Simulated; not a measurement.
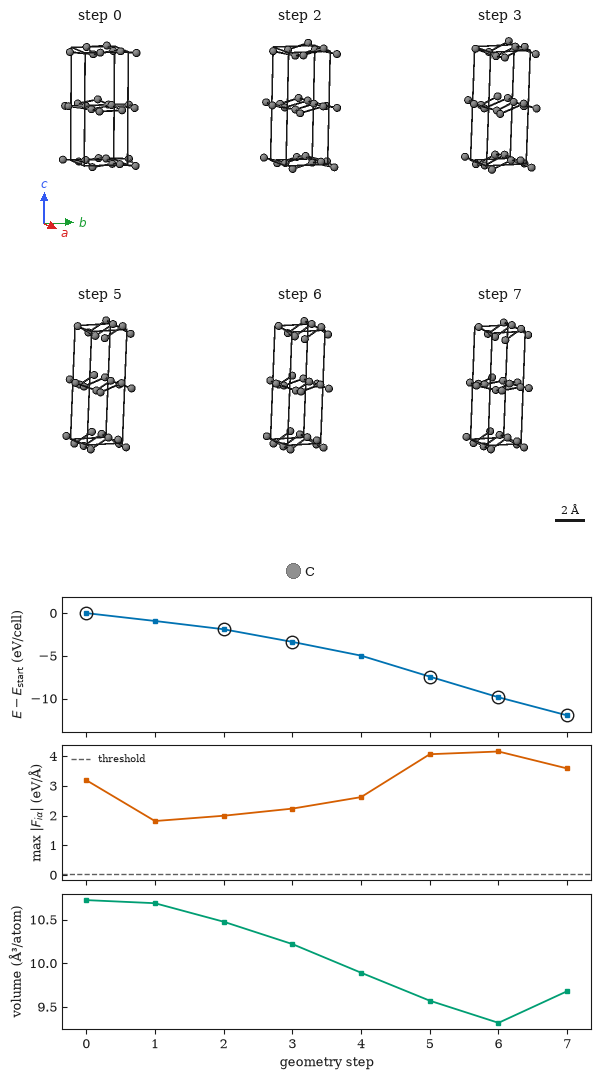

Frames of a relaxation of a crystal of C (a generated structure, set up in P1) (coarse preliminary run), marked on the history of the run. The picture is a ball-and-stick view of the cell of the calculation, seen slightly off an axis.

Level of theory: DFT PBE, scalar-relativistic, plane waves, PAW.

Input
```yaml
crystal:
  lattice:
    - [3.3029418753, -0.0676637967, 0.0413054996]
    - [-0.0676637967, 3.227850828, -0.0266870574]
    - [0.1022743422, -0.0660783979, 8.0520264911]
  atoms:
    - { symbol: C, position: [0.2275465996, 0.278940274, 0.0112787703] }
    - { symbol: C, position: [0.276802635, 0.2545773803, 0.492795006] }
    - { symbol: C, position: [0.2440419248, 0.7446376712, 0.0200669652] }
    - { symbol: C, position: [0.2805931336, 0.7764685845, 0.4987542295] }
    - { symbol: C, position: [0.6932713735, 0.2875374039, -0.0293097206] }
    - { symbol: C, position: [0.7956547119, 0.2225242888, 0.489434068] }
    - { symbol: C, position: [0.7153151646, 0.7395322388, -0.0034090648] }
    - { symbol: C, position: [0.766774457, 0.6957821584, 0.5203897464] }
basis:
  ecutwfc: 420
kpoints:
  mp_grid: { grid: [6, 6, 4] }
hamiltonian:
  xc: pbe
scf:
  occupations: { method: gaussian, width: 0.2 }
  lower_state_search: "off"
output:
  forces: true
  stress: true
  eigenvalues: true
relax:
  adjacent_minimum: "off"
  f_tol: 0.025
  max_steps: 60
  cell: { stress_tol: 0.25 }
```

Launched with:
```bash
dft run input.yaml --threads 1 --pin off --max-ram 2560MiB --backend cpu --events-out ev --progress --plain --runs-dir out
```

**Describe the path.**

The run was cut off at its time limit before the relaxation converged, so the last structure is only a point on the way. The energy falls by 11.968 eV per cell of the calculation in 7 geometry steps. The largest force component goes from 3.2 to 3.6 eV/Å. The pressure goes from −1.78 to 10.59 GPa. The largest move relative to the cell is that of C1, 0.53 Å along [1 0 −2]. The drawn cell changes as follows: a 3.304 → 3.919 Å (+18.6 %), b 3.229 → 2.466 Å (−23.6 %), c 8.053 → 8.028 Å (−0.3 %), α 91.0° → 87.8°, β 88.5° → 87.4°, γ 92.4° → 90.6°; the volume changes by −9.7 %. Among the contacts that change: C2–C6 1.721 → 2.573 Å, C4–C8 1.712 → 2.520 Å, C1–C5 1.805 → 2.241 Å, C2–C4 1.684 → 1.341 Å. Bonds break, among them: C2–C6 (1.72 → 2.57 Å), C4–C8 (1.71 → 2.52 Å). Bond angles that change, for instance: C3–C1–C3 173.6° → 118.4°, C4–C2–C4 176.5° → 126.3°, C7–C5–C7 164.1° → 114.8°. The space group stays P1 (No. 1). The run took 3.9 min on 1 thread of Intel(R) Xeon(R) Processor @ 2.50GHz (Skylake/Cascade Lake), on a shared host, peak memory 0.42 GiB. From step 0 to 2: C4 moves most (0.27 Å), volume −2.3 %, energy −1.889 eV per cell of the calculation. From step 2 to 3: C1 moves most (0.20 Å), volume −2.4 %, energy −1.478 eV per cell of the calculation. From step 3 to 5: C7 moves most (0.13 Å), volume −6.3 %, energy −4.066 eV per cell of the calculation. From step 5 to 6: C2 moves most (0.10 Å), volume −2.7 %, energy −2.415 eV per cell of the calculation. From step 6 to 7: C2 moves most (0.14 Å), volume +3.9 %, energy −2.120 eV per cell of the calculation.

| step | E − E(0), meV/atom | largest force component, eV/Å | pressure, GPa | volume, Å³/atom |
| --- | --- | --- | --- | --- |
| 0 | 0.00 | 3.1929 | -1.78 | 10.724 |
| 1 | -114.93 | 1.8157 | -1.87 | 10.688 |
| 2 | -236.16 | 1.9941 | -2.46 | 10.476 |
| 3 | -420.85 | 2.2341 | -8.45 | 10.220 |
| 4 | -622.01 | 2.6215 | -6.20 | 9.892 |
| 5 | -929.08 | 4.0656 | 3.26 | 9.571 |
| 6 | -1230.95 | 4.1572 | 14.17 | 9.318 |
| 7 | -1495.98 | 3.5861 | 10.59 | 9.680 |

Limits of the set-up: layers or molecules are held without a dispersion correction, so their spacing is unreliable.
